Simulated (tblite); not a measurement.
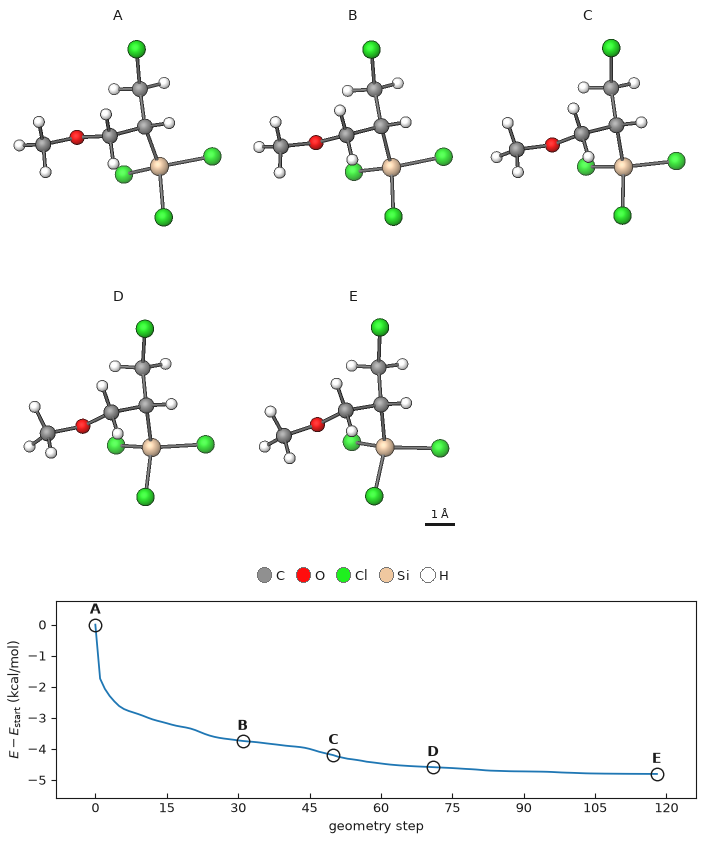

Frames of a relaxation of C4H8Cl4OSi, marked on the history of the run. Style: ball-and-stick. Shown at a tilt.

Computed with GFN2-xTB geometry optimisation, gas phase in tblite 0.8.0. 

Describe the path.

Answer. After 118 geometry steps the energy has fallen by 4.81 kcal/mol. A Cl atom moves most after the best rigid fit: 0.86 Å. By element the largest moves are Cl 0.86 Å, H 0.82 Å, C 0.42 Å, Si 0.33 Å, O 0.29 Å. Near-neighbour distances that change, for instance: C–Si 1.868 → 1.927 Å, Cl–Si 2.048 → 2.013 Å, C–O 1.437 → 1.405 Å, C–H 1.117 → 1.093 Å. Bond angles that change, for instance: C–C–Si 113.7° → 107.7°, Si–C–H 105.4° → 110.1°, C–Si–Cl 110.4° → 105.9°. Among other motions, groups turn about C–C by about 25°. From step 0 to 31: an H atom moves most (0.27 Å), energy −3.74 kcal/mol. From step 31 to 50: an H atom moves most (0.37 Å), energy −0.46 kcal/mol. From step 50 to 71: an H atom moves most (0.31 Å), energy −0.39 kcal/mol. From step 71 to 118: H atoms move most (0.25 Å), energy −0.22 kcal/mol.

| step | E − E(0), kcal/mol |
| --- | --- |
| 0 | 0.00 |
| 1 | -1.74 |
| 2 | -2.07 |
| 3 | -2.29 |
| 4 | -2.47 |
| 5 | -2.62 |
| 6 | -2.72 |
| 7 | -2.78 |
| 8 | -2.83 |
| 9 | -2.88 |
| 10 | -2.93 |
| 16 | -3.22 |
| 21 | -3.39 |
| 27 | -3.67 |
| 33 | -3.77 |
| 38 | -3.86 |
| 44 | -3.96 |
| 50 | -4.20 |
| 55 | -4.36 |
| 61 | -4.49 |
| 67 | -4.56 |
| 73 | -4.60 |
| 78 | -4.64 |
| 84 | -4.70 |
| 90 | -4.72 |
| 95 | -4.74 |
| 101 | -4.77 |
| 107 | -4.79 |
| 112 | -4.80 |
| 118 | -4.81 |

Cost: the GFN2-xTB geometry optimisation behind this (18 atoms in its input) took 3.1 s of wall time on one thread of Arm Neoverse N1, with a peak memory of 0.18 GiB. The host was shared, so the time is rough.
